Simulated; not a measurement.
# SnH2 (model cell, started as CdI2 type), mode at Γ of 280.6i cm⁻¹, pattern of space group no. 8: energy from the parent against largest atomic shift, fitted and tested on a withheld row

System: SnH2 (model cell, started as CdI2 type), mode at Γ of 280.6i cm⁻¹, pattern of space group no. 8, 1 Sn and 2 H in the cell. Cell as run: a = 3.597, b = 3.597, c = 3.141 Å, angles 90.0, 90.0, 120.0°, 3 atoms. From the study “What SnH2 (model cell, started as CdI2 type) distorts into”.

Method: DFT PBEsol, scalar-relativistic, plane waves, PAW. Settings shared by all rows: cutoff 420 eV, Methfessel-Paxton occupations, smearing width 0.2 eV. Each path keeps the symmetry of its pattern, so a lower phase may lie along a pattern not tried. Spin-orbit coupling is left out, which can matter for the heavy elements here. A phonon run warned that its eigensolver left some bands unconverged in a pass. The starting cell was built on a prototype and not taken from a measurement, so the phase need not exist.

The table, with one value held back:

| largest atomic shift (Å) | energy from the parent (meV/atom) |
| --- | --- |
| 0 | 0.00 |
| 0.04 | -0.15 |
| 0.08 | -0.57 |
| 0.14 | -1.40 |
| 0.22 | -1.65 |
| 0.32 | 3.11 |
| 0.45 | ? |

What energy from the parent should the row at largest atomic shift = 0.45 Å hold? Fit a suitable law to the other rows.

**Law.** Measured from the parent, where it is zero, the energy is expanded in even powers of the amplitude, as for a mode whose two signs are alike. In symbols, E = c2 u² + c4 u⁴ + c6 u⁶, with energy from the parent in meV/atom.

**Fit.** Least squares on 5 rows gives c2 = -97.9223, c4 = 1377.8 and c6 = -1220.09.

| largest atomic shift (Å) | computed | fit | computed − fit |
| --- | --- | --- | --- |
| 0.04 | -0.15 | -0.153 | 0.003 |
| 0.08 | -0.57 | -0.571 | 0.001 |
| 0.14 | -1.40 | -1.399 | -0.001 |
| 0.22 | -1.65 | -1.650 | 0.000 |
| 0.32 | 3.11 | 3.110 | 0.000 |

The quadratic term is negative, so the parent is unstable along this mode; the fit's minimum lies at u = 0.193 Å, 1.8 meV/atom down.

**Prediction.** At largest atomic shift = 0.45 Å the law predicts 26.538 meV/atom. The computed value is 29.10 meV/atom, 2.562 above the prediction (9.7 % of it). The row lies beyond the fitted rows, so this is an extrapolation. The miss is 1700 times the rms residual of the fit, 0.001.

So the prediction fails: the law follows the fitted rows but not this one.

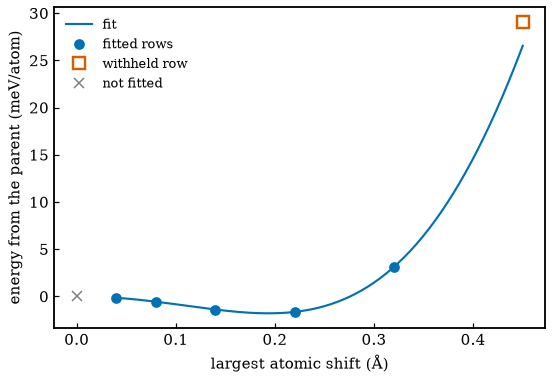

The rows, the fitted law and the withheld row.

Measured cost of this study's runs, whether or not they are used above (PBEsol, SnH2, cutoff 420 eV), all on 4 threads of Arm Neoverse V2, shared host:

| run | atoms | k-mesh | q-mesh | runs | wall time |
| --- | --- | --- | --- | --- | --- |
| SCF | 3 | 6×6×4 | – | 1 | 0.46 s |
| cell relaxation | 3 | 6×6×4 | – | 1 | 5.8 s |
| cell relaxation | 3 | 15×15×14 | – | 1 | 11 s |
| cell relaxation | 3 | 15×15×16 | – | 1 | 11 s |
| DFPT phonons | 3 | 15×15×16 | – | 1 | 35 s |
| DFPT phonons | 3 | 15×15×16 | 3×3×4 | 1 | 9.6 min |
| SCF | 9 | 12×9×9 | – | 8 | 4.5 to 11 s each |
| cell relaxation | 9 | 12×9×9 | – | 1 | 6.4 min |
| SCF | 3 | 15×15×16 | – | 7 | 1.8 to 7.5 s each |

[Hosts, paths, dates, database ids (printed as entryN), source tags and the programs' standing remarks are cut or masked in the printed files.]
